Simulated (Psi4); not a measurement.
**CH3Cl3Si (methyltrichlorosilane) at B3LYP/6-31G(d) (spherical functions)**

Aim: the energy change on altering one bond length of CH3Cl3Si (methyltrichlorosilane) at B3LYP/6-31G* (spherical functions), from 2 runs. 

Program for the calculation: Psi4 1.11.

2 further runs of the same task are left out: 2 that didn't finish.

### 1 Starting point

The species is CH3Cl3Si (8 atoms), meant as a singlet with charge 0. As SMILES, `C[Si](Cl)(Cl)Cl`. Geometry: relaxed at PBE0-D4/def2-TZVP.

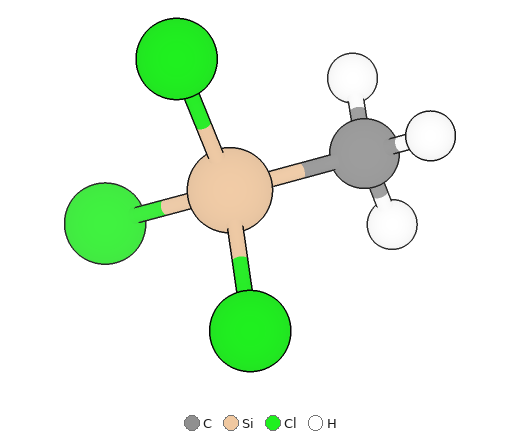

Viewed from a chosen angle; carbon grey, silicon light orange, chlorine green, hydrogen white.

### 2 Energy and forces at B3LYP/6-31G(d) (spherical functions)

The input, input.inp:

```
memory 1.6 GB

molecule {
  0 1
  C     -0.728900    -0.279600     0.686100
  Si     0.568900     0.197900    -0.528700
  Cl     2.360400    -0.640000    -0.033600
  Cl     0.065900    -0.429500    -2.402200
  Cl     0.801200     2.223000    -0.573800
  H     -0.844500    -1.365200     0.700800
  H     -0.448300     0.061100     1.684800
  H     -1.682600     0.175200     0.410800
  symmetry c1
}

set globals {
  basis                6-31G*
  puream               true
  e_convergence        1e-09
  d_convergence        1e-08
  scf_type             pk
  dft_radial_points    99
  dft_spherical_points 590
}

gradient('b3lyp')
print_variables()
```

Command:

```sh
$ psi4 -n 1 input.inp input.out
```

input.out:

```text
[...]
  Running in c1 symmetry.
[...]
  Nuclear repulsion =  440.297333645516005
[...]
  Multiplicity = 1
[...]
  Nalpha       = 37
  Nbeta        = 37
[...]
    Number of basis functions: 92
[...]
   @RKS iter   1: -1709.93617156357254    1.25046e-01   6.92173e-03 ADIIS/DIIS
[...]
   @RKS iter   9: -1710.15025138700048   -7.75344e-11   9.82955e-09 DIIS
[...]
    Orbital Energies [Eh]
    ---------------------
    Doubly Occupied:
       1A   -101.535626     2A   -101.535609     3A   -101.535595
       4A    -66.232371     5A    -10.195831     6A     -9.470825
       7A     -9.470780     8A     -9.470766     9A     -7.231331
      10A     -7.231321    11A     -7.231297    12A     -7.225010
      13A     -7.225004    14A     -7.224989    15A     -7.224951
      16A     -7.224937    17A     -7.224922    18A     -5.383131
      19A     -3.742755    20A     -3.742754    21A     -3.739025
      22A     -0.877373    23A     -0.837661    24A     -0.837644
      25A     -0.734481    26A     -0.535752    27A     -0.455622
      28A     -0.455620    29A     -0.417649    30A     -0.417643
      31A     -0.413174    32A     -0.361276    33A     -0.361270
      34A     -0.337390    35A     -0.337381    36A     -0.334786
[...]
  @RKS Final Energy: -1710.15025138700048
   => Energetics <=
    Nuclear Repulsion Energy =            440.2973336455160052
    One-Electron Energy =               -3238.1946627898269071
    Two-Electron Energy =                1178.3193350622350408
    DFT Exchange-Correlation Energy =     -90.5722573049247330
    Empirical Dispersion Energy =           0.0000000000000000
    VV10 Nonlocal Energy =                  0.0000000000000000
    Total Energy =                      -1710.1502513870004805
[...]
 Multipole Moments:
 ------------------------------------------------------------------------------------
     Multipole            Electronic (a.u.)      Nuclear  (a.u.)        Total (a.u.)
 ------------------------------------------------------------------------------------
 L = 1.  Multiply by 2.5417464519 to convert [e a0] to [Debye]
 Dipole X            :          5.1522140           -5.8010641           -0.6488501
 Dipole Y            :          1.8955388           -2.1345418           -0.2390030
 Dipole Z            :         -4.8226331            5.4298757            0.6072426
 Magnitude           :                                                    0.9202567
[...]
  -Total Gradient:
     Atom            X                  Y                   Z
    ------   -----------------  -----------------  -----------------
       1        0.002619012300     0.000942732944    -0.002452612594
       2        0.001034388339     0.000348024262    -0.000982848240
       3       -0.009422199966     0.004736469610    -0.003078673876
       4        0.003152440498     0.003586310634     0.009899546311
       5       -0.000877320032    -0.010924420563    -0.000121454567
       6        0.000933159300     0.001998804044    -0.000731960405
       7        0.000315435138    -0.000253439443    -0.002255722665
       8        0.002248534742    -0.000436105311    -0.000276433607
[...]
```

Run time: 23 s. Hardware: 1 thread of Intel Xeon Platinum 8488C (Sapphire Rapids), shared host; peak memory 0.81 GiB.

### 3 The distorted shape at the same level

The input, calc.inp:

```
memory 1600 MB

molecule geom {
  C     -0.61700125     0.42011635     4.12884182
  Si     1.83548532     1.32246058     1.83320253
  Cl     5.22092967    -0.26094094     2.76880593
  Cl     0.12453295    -0.81163737    -4.53950010
  Cl     2.27446869     5.14934495     1.74797588
  H     -0.83545359    -1.63137033     4.15662080
  H     -0.08674410     1.06394604     6.01611130
  H     -2.41923305     1.27956379     3.60860022
  units au
  symmetry c1
  no_reorient
  no_com
}

set globals {
  puream true
  e_convergence 1e-09
  d_convergence 1e-08
  scf_type pk
  dft_radial_points 99
  dft_spherical_points 590
}

E, wfn = gradient("b3lyp/6-31G*", return_wfn=True)
```

Command:

```sh
$ psi4 calc.inp calc.out -n 1
```

calc.out:

```text
[...]
  Running in c1 symmetry.
[...]
  Nuclear repulsion =  377.672279671678041
[...]
  Multiplicity = 1
[...]
  Nalpha       = 37
  Nbeta        = 37
[...]
    Number of basis functions: 92
[...]
   @RKS iter   1: -1709.70216236437295   -8.30711e-02   7.42063e-03 DIIS/ADIIS
[...]
   @RKS iter  15: -1710.01427985754844   -1.61435e-11   5.49652e-09 DIIS
[...]
    Orbital Energies [Eh]
    ---------------------
    Doubly Occupied:
       1A   -101.579944     2A   -101.579929     3A   -101.465624
       4A    -66.281154     5A    -10.239342     6A     -9.514299
       7A     -9.514274     8A     -9.392324     9A     -7.275084
      10A     -7.275064    11A     -7.268819    12A     -7.268804
      13A     -7.268005    14A     -7.267989    15A     -7.155265
      16A     -7.146534    17A     -7.146521    18A     -5.429916
      19A     -3.790134    20A     -3.788888    21A     -3.785566
      22A     -0.904468    23A     -0.876629    24A     -0.774256
      25A     -0.717442    26A     -0.564535    27A     -0.489157
      28A     -0.483186    29A     -0.450635    30A     -0.442729
      31A     -0.409483    32A     -0.381454    33A     -0.381068
      34A     -0.370365    35A     -0.267910    36A     -0.251180
[...]
  @RKS Final Energy: -1710.01427985754844
   => Energetics <=
    Nuclear Repulsion Energy =            377.6722796716780408
    One-Electron Energy =               -3112.1449299399719166
    Two-Electron Energy =                1114.8900641885045388
    DFT Exchange-Correlation Energy =     -90.4316937777591932
    Empirical Dispersion Energy =           0.0000000000000000
    VV10 Nonlocal Energy =                  0.0000000000000000
    Total Energy =                      -1710.0142798575484449
[...]
 Multipole Moments:
 ------------------------------------------------------------------------------------
     Multipole            Electronic (a.u.)      Nuclear  (a.u.)        Total (a.u.)
 ------------------------------------------------------------------------------------
 L = 1.  Multiply by 2.5417464519 to convert [e a0] to [Debye]
 Dipole X            :       -148.2083499          148.1921885           -0.0161614
 Dipole Y            :        -90.5039515           91.0523186            0.5483671
 Dipole Z            :        -60.8789282           63.8330077            2.9540795
 Magnitude           :                                                    3.0045887
[...]
  -Total Gradient:
     Atom            X                  Y                   Z
    ------   -----------------  -----------------  -----------------
       1        0.014199366188     0.008420290296     0.003771872805
       2       -0.006807125419    -0.001337060997     0.012715015854
       3       -0.001492497442     0.004527615888     0.005762646167
       4       -0.006897126351    -0.008986911828    -0.027726055661
       5        0.001986267183    -0.001828052009     0.006965470531
       6        0.001197330848     0.001625048631    -0.000267181732
       7       -0.004204121930    -0.002518950240    -0.001236219024
       8        0.002016627096     0.000098311828     0.000019729321
[...]
```

Run time: 25 s. Hardware: 1 thread of Intel Xeon Platinum 8488C (Sapphire Rapids), shared host; peak memory 0.77 GiB.

### 4 Outcome

At B3LYP/6-31G* (spherical functions):

| quantity | value |
| --- | --- |
| first shape: total energy | -1710.15025 Eh |
| first shape: dipole moment | 2.34 D |
| first shape: HOMO energy | -8.86 eV |
| first shape: LUMO energy | 0.05 eV |
| first shape: HOMO–LUMO gap | 8.91 eV |
| first shape: largest force on an atom | 0.565 eV/Å |
| distorted shape: total energy | -1710.01428 Eh |
| distorted shape: dipole moment | 7.64 D |
| distorted shape: HOMO energy | -6.83 eV |
| distorted shape: LUMO energy | -5.00 eV |
| distorted shape: HOMO–LUMO gap | 1.83 eV |
| distorted shape: largest force on an atom | 1.540 eV/Å |
| energy change with the Si2–Cl4 bond stretched from 2.039 to 3.670 Å | 3.700 eV |

What this shows: One bond (distorted shape) is far stretched, which a spin-restricted single reference describes badly; a broken-symmetry solution may lie lower. With the Si2–Cl4 bond stretched from 2.039 to 3.670 Å the energy rises by 3.70 eV (85 kcal/mol). The first shape isn't relaxed at this level, so the change isn't measured from a minimum. A restricted reference can't describe the breaking bond well at this length. The largest force (first shape) is 0.57 eV/Å: the shape isn't a stationary point for this species at this level.
